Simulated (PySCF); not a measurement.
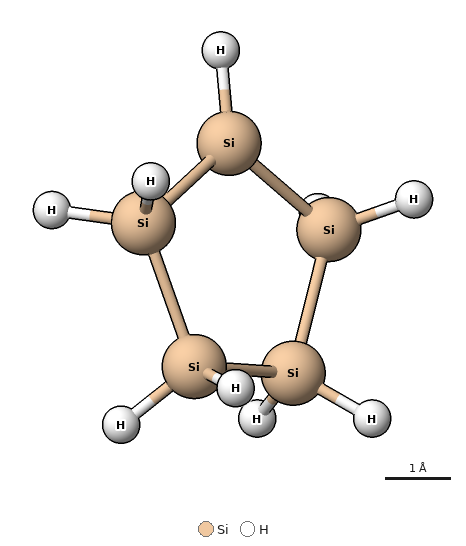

**Figure 1.** The structure as given in the input (ball-and-stick view, seen at a tilt). Bond lengths as drawn: H–Si 1.45 to 1.49 Å and Si–Si 2.35 to 2.41 Å.

**Geometry relaxation of Si$_{5}$H$_{9}$ (charge +1)**

The run: geometry relaxation of Si$_{5}$H$_{9}$, charge +1. Method and program: PBE0-D3(BJ)/def2-SVP geometry optimisation, gas phase (PySCF 2.14.0).

**Input file**
```
{"job": {"xc": "PBE0", "basis": "def2-SVP", "d3": "d3bj", "grid": 2, "kind": "geom", "shake": 0.01}, "charge": 1, "multiplicity": 1}
Si     2.131240    -0.088708     0.141628
Si     0.640639     1.783306    -0.158267
Si    -1.587163     1.001269    -0.428035
Si    -1.626967    -1.304526     0.136456
Si     0.625815    -1.912570     0.400510
H      2.990539    -0.038488     1.305178
H      2.952563    -0.415449    -1.018894
H      0.789513     2.643530     1.024820
H      1.108734     2.579830    -1.279360
H     -2.534036     1.724425     0.420303
H     -2.023418     1.129143    -1.799873
H     -2.208185    -2.215833    -0.861575
H     -2.331783    -1.632131     1.405874
H      1.066031    -3.268406     0.725643
```

The first line tells a small driver script what to run in PySCF; the rest is the geometry in Å.

Run on 1 CPU thread, shared host.

Launch command:
```bash
OMP_NUM_THREADS=1 python <driver script> task.json out
```

**Log**
```
step   0  E = -1451.51322887  max force = 0.021231
step   1  E = -1451.51720809  max force = 0.008853
step   2  E = -1451.51883187  max force = 0.005474
step   3  E = -1451.52033520  max force = 0.001361
step   4  E = -1451.52041637  max force = 0.000653
step   5  E = -1451.52053278  max force = 0.001243
step   6  E = -1451.52071308  max force = 0.002420
step   7  E = -1451.52129443  max force = 0.005235
step   8  E = -1451.52177491  max force = 0.008198
step   9  E = -1451.52288163  max force = 0.006152
step  10  E = -1451.52416863  max force = 0.001339
step  11  E = -1451.52408732  max force = 0.002633
step  12  E = -1451.52436606  max force = 0.000646
step  13  E = -1451.52439785  max force = 0.000315
step  14  E = -1451.52442262  max force = 0.000328
step  15  E = -1451.52445974  max force = 0.000412
step  16  E = -1451.52448099  max force = 0.000420
step  17  E = -1451.52451367  max force = 0.000283
step  18  E = -1451.52453116  max force = 0.000280
step  19  E = -1451.52454169  max force = 0.000300
optimisation converged
```

**Trajectory as extended XYZ (Å, eV, eV/Å), 8 of the 20 frames kept, from step=0 to step=19**
```
14
Properties=species:S:1:pos:R:3:forces:R:3 step=0 energy=-39497.68678
Si    2.1312   -0.0887    0.1416   -1.0918   0.4850  -0.2721
Si    0.6406    1.7833   -0.1583    0.0056  -0.6461   0.3520
Si   -1.5872    1.0013   -0.4280    0.6354  -0.2907   0.4675
Si   -1.6270   -1.3045    0.1365   -0.2737   0.3359   0.1069
Si    0.6258   -1.9126    0.4005    0.0303   0.7526  -0.0583
H     2.9905   -0.0385    1.3052    0.4219  -0.0519   0.8411
H     2.9526   -0.4154   -1.0189    0.2696  -0.2527  -0.6538
H     0.7895    2.6435    1.0248   -0.0644   0.0796   0.4956
H     1.1087    2.5798   -1.2794    0.1984   0.2342  -0.7584
H    -2.5340    1.7244    0.4203   -0.2731   0.2096   0.4645
H    -2.0234    1.1291   -1.7999   -0.1565  -0.0151  -0.9420
H    -2.2082   -2.2158   -0.8616   -0.0026  -0.2764  -0.4543
H    -2.3318   -1.6321    1.4059    0.1540   0.0147   0.2956
H     1.0660   -3.2684    0.7256    0.1470  -0.5788   0.1157
14
Properties=species:S:1:pos:R:3:forces:R:3 step=3 energy=-39497.88016
Si    1.9527   -0.7631    0.2495    0.0109   0.0700   0.0243
Si    1.2235    1.4786   -0.0157   -0.0446  -0.0662  -0.0145
Si   -1.0964    1.4670   -0.5217   -0.0331  -0.0031  -0.0357
Si   -2.0080   -0.6551   -0.0089    0.0452  -0.0288  -0.0074
Si   -0.0760   -1.9476    0.3935   -0.0345   0.0239   0.0227
H     2.7108   -1.1114    1.4883    0.0134   0.0020  -0.0208
H     2.5763   -1.3780   -0.9650   -0.0106   0.0032  -0.0147
H     1.4550    2.1846    1.2758    0.0125  -0.0109   0.0247
H     1.9882    2.0919   -1.1379    0.0246  -0.0004   0.0111
H    -1.8174    2.4757    0.3048   -0.0010   0.0181   0.0006
H    -1.3179    1.6885   -1.9801    0.0251  -0.0060   0.0033
H    -2.7301   -1.3876   -1.0913   -0.0197   0.0145  -0.0127
H    -2.7408   -0.7543    1.2914    0.0110  -0.0012   0.0219
H    -0.1321   -3.4018    0.7293    0.0009  -0.0152  -0.0025
14
Properties=species:S:1:pos:R:3:forces:R:3 step=5 energy=-39497.88553
Si    1.9554   -0.7502    0.2447   -0.0157  -0.0639   0.0300
Si    1.2033    1.4754    0.0041    0.0265   0.0346   0.0077
Si   -1.1055    1.4594   -0.5427    0.0218   0.0259   0.0121
Si   -2.0007   -0.6619   -0.0029   -0.0281   0.0201  -0.0270
Si   -0.0692   -1.9461    0.4061   -0.0056  -0.0129  -0.0161
H     2.7448   -1.1156    1.4570    0.0250   0.0085  -0.0099
H     2.5462   -1.3504   -0.9947   -0.0210  -0.0015  -0.0082
H     1.4304    2.1553    1.3124   -0.0215  -0.0082  -0.0045
H     2.0020    2.0943   -1.0921   -0.0045   0.0225   0.0118
H    -1.8263    2.4894    0.2592   -0.0100  -0.0088  -0.0159
H    -1.2854    1.6670   -2.0080    0.0006  -0.0216  -0.0066
H    -2.7443   -1.3864   -1.0772   -0.0047  -0.0042   0.0190
H    -2.7188   -0.7408    1.3087    0.0166  -0.0021   0.0019
H    -0.1442   -3.4019    0.7372    0.0205   0.0116   0.0058
14
Properties=species:S:1:pos:R:3:forces:R:3 step=8 energy=-39497.91933
Si    1.9352   -0.6965    0.1520   -0.2263  -0.3421  -0.0452
Si    1.0415    1.4545    0.2788    0.4013   0.4216   0.1212
Si   -1.0490    1.3652   -0.8085    0.1600   0.0497   0.3112
Si   -1.9437   -0.6515    0.0390   -0.1964   0.1456  -0.1226
Si   -0.0374   -1.9341    0.4982    0.2409  -0.1175  -0.2110
H     3.0931   -1.1672    0.9503    0.0290  -0.0271   0.0536
H     2.0437   -1.0878   -1.2998   -0.0387  -0.0252   0.0141
H     1.0062    1.8040    1.7341   -0.1836  -0.0163  -0.0876
H     2.0505    2.3090   -0.4177   -0.1110   0.0643  -0.0203
H    -1.8885    2.5224   -0.3825   -0.0416  -0.0674  -0.0743
H    -0.8120    1.2971   -2.2746   -0.0616  -0.0728  -0.0541
H    -2.9414   -1.3802   -0.7974    0.0399  -0.0932   0.1221
H    -2.3909   -0.4672    1.4644    0.0010   0.0133  -0.0581
H    -0.1197   -3.3801    0.8756   -0.0130   0.0671   0.0511
14
Properties=species:S:1:pos:R:3:forces:R:3 step=11 energy=-39497.98226
Si    1.9032   -0.7200    0.1429    0.0838   0.1110   0.0039
Si    1.0996    1.5062    0.3116   -0.0990  -0.1354   0.0047
Si   -0.9763    1.3589   -0.8121    0.0229  -0.0303  -0.0607
Si   -1.9430   -0.6175    0.0461    0.0304  -0.0295   0.0083
Si   -0.0472   -1.9440    0.4405   -0.0702   0.0366   0.0727
H     3.0627   -1.2433    0.9143   -0.0087   0.0034  -0.0251
H     1.9783   -1.0677   -1.3231    0.0084   0.0086  -0.0061
H     0.8753    1.8091    1.7529    0.0275   0.0072   0.0300
H     2.0646    2.4339   -0.3382    0.0135   0.0042  -0.0028
H    -1.8909    2.4941   -0.5097    0.0095   0.0279  -0.0148
H    -0.7521    1.1689   -2.2744   -0.0038   0.0050   0.0026
H    -2.9783   -1.4034   -0.6780   -0.0286   0.0338  -0.0188
H    -2.3081   -0.4096    1.4887    0.0150  -0.0207   0.0278
H    -0.1000   -3.3781    0.8505   -0.0007  -0.0219  -0.0216
14
Properties=species:S:1:pos:R:3:forces:R:3 step=14 energy=-39497.99138
Si    1.8995   -0.7000    0.1206   -0.0004   0.0002  -0.0169
Si    1.0526    1.4913    0.3754    0.0013   0.0022  -0.0010
Si   -0.9452    1.3269   -0.8695   -0.0122   0.0055   0.0065
Si   -1.9291   -0.6042    0.0668   -0.0026  -0.0023   0.0007
Si   -0.0409   -1.9392    0.4501   -0.0065   0.0027   0.0049
H     3.1108   -1.2386    0.7916   -0.0049  -0.0012   0.0118
H     1.8815   -0.9888   -1.3614    0.0115  -0.0003   0.0028
H     0.7586    1.7210    1.8192    0.0028  -0.0008   0.0002
H     2.0357    2.4645   -0.1757   -0.0020   0.0015  -0.0010
H    -1.8610    2.4861   -0.6814    0.0021   0.0020  -0.0052
H    -0.6376    1.0601   -2.3039    0.0043  -0.0085   0.0025
H    -3.0247   -1.3656   -0.5916   -0.0029   0.0019   0.0027
H    -2.2135   -0.3489    1.5223    0.0070  -0.0004   0.0014
H    -0.0989   -3.3770    0.8495    0.0024  -0.0025  -0.0095
14
Properties=species:S:1:pos:R:3:forces:R:3 step=16 energy=-39497.99297
Si    1.9017   -0.6984    0.1294    0.0002  -0.0216  -0.0205
Si    1.0531    1.4916    0.3725   -0.0173   0.0157  -0.0026
Si   -0.9441    1.3224   -0.8732   -0.0181   0.0012  -0.0093
Si   -1.9365   -0.5923    0.0865   -0.0108  -0.0054  -0.0028
Si   -0.0499   -1.9390    0.4226   -0.0045  -0.0016  -0.0027
H     3.0866   -1.2490    0.8376   -0.0028   0.0109   0.0173
H     1.9407   -0.9786   -1.3525   -0.0013  -0.0064   0.0016
H     0.7435    1.7311    1.8115    0.0154  -0.0017   0.0029
H     2.0325    2.4662   -0.1825    0.0023   0.0017   0.0058
H    -1.8512    2.4933   -0.7187    0.0021  -0.0016   0.0081
H    -0.6447    1.0157   -2.3018    0.0168  -0.0006   0.0039
H    -3.0549   -1.3379   -0.5513    0.0012  -0.0017   0.0056
H    -2.1814   -0.3497    1.5518    0.0093   0.0117  -0.0022
H    -0.1075   -3.3879    0.7802    0.0077  -0.0007  -0.0053
14
Properties=species:S:1:pos:R:3:forces:R:3 step=19 energy=-39497.99462
Si    1.8991   -0.6992    0.1337    0.0002   0.0117   0.0003
Si    1.0437    1.4908    0.3625    0.0062  -0.0061   0.0046
Si   -0.9521    1.3171   -0.8847    0.0103   0.0030   0.0019
Si   -1.9467   -0.5807    0.1065    0.0119  -0.0109  -0.0154
Si   -0.0631   -1.9431    0.3780   -0.0033   0.0015   0.0113
H     3.0406   -1.2400    0.9183   -0.0007  -0.0021  -0.0015
H     2.0230   -0.9915   -1.3393   -0.0002  -0.0026   0.0008
H     0.7409    1.7288    1.8033   -0.0041  -0.0014   0.0000
H     2.0210    2.4697   -0.1888   -0.0012  -0.0016  -0.0040
H    -1.8521    2.4957   -0.7528   -0.0073  -0.0040  -0.0012
H    -0.6395    0.9810   -2.3040   -0.0026   0.0081  -0.0017
H    -3.1022   -1.3101   -0.4802   -0.0057   0.0017   0.0080
H    -2.1145   -0.3258    1.5809   -0.0004   0.0040   0.0017
H    -0.1103   -3.4052    0.6787   -0.0032  -0.0013  -0.0048
```

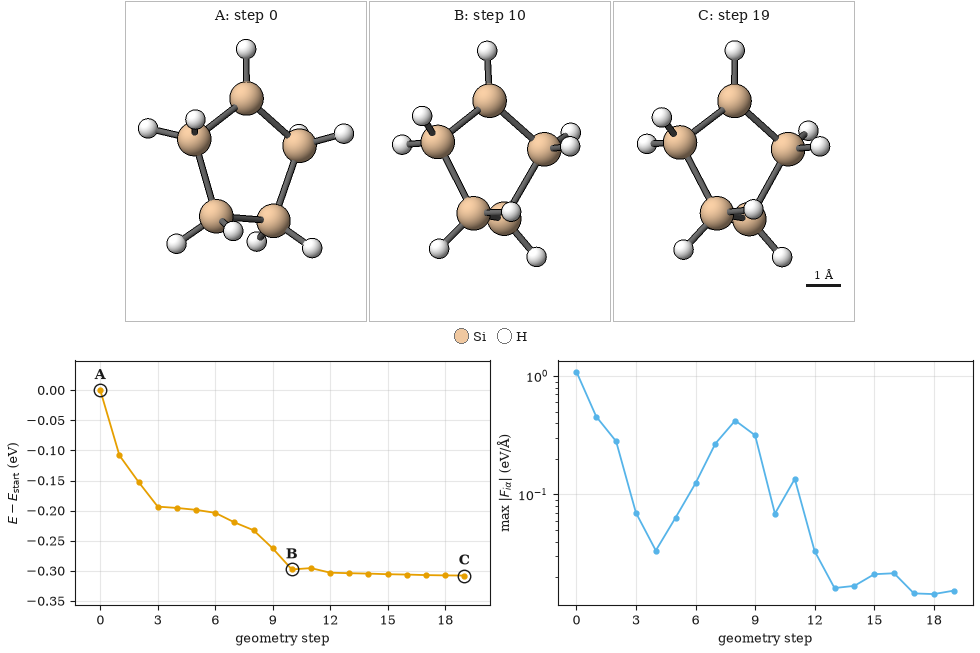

**Figure 2.** Frames of the relaxation (ball-and-stick view, seen at a tilt) above the curves, on which the letters mark them (steps are counted from 0).

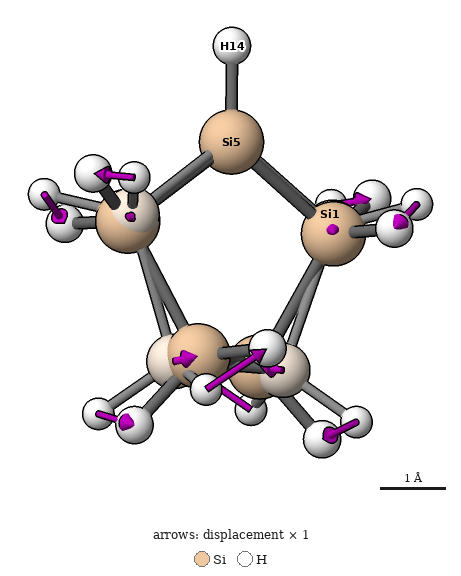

**Figure 3.** Start (faint) and end (solid) with the displacements as pink arrows, at true length (ball-and-stick view, seen at a tilt). The two geometries are laid on each other by the best rigid fit. The energy falls by 0.308 eV in 19 geometry steps. The largest force component goes from 1.1 to 0.015 eV/Å. H11 moves most after the best rigid fit: 1.14 Å. Largest moves by element: H 1.14 Å, Si 0.45 Å. Distances before and after: Si1–Si2 2.412 → 2.362 Å, Si1–H7 1.459 → 1.507 Å, Si1–Si5 2.379 → 2.336 Å, Si1–H6 1.447 → 1.487 Å. Among the angles that change: Si5–Si4–H13 107.5° → 94.3°, Si5–Si1–H7 105.7° → 93.9°, Si1–Si2–Si3 109.8° → 100.8°. (Atoms are counted from 1 in the order of the input.)

**Key numbers**

| quantity | value |
| --- | --- |
| outcome | converged |
| total energy | −1451.524542 hartree |
| point group | C1 |
| wall time | 2 min |
| peak memory | 0.71 GiB |

Hardware: one thread of AMD EPYC 9R45. The machine was shared with other jobs.
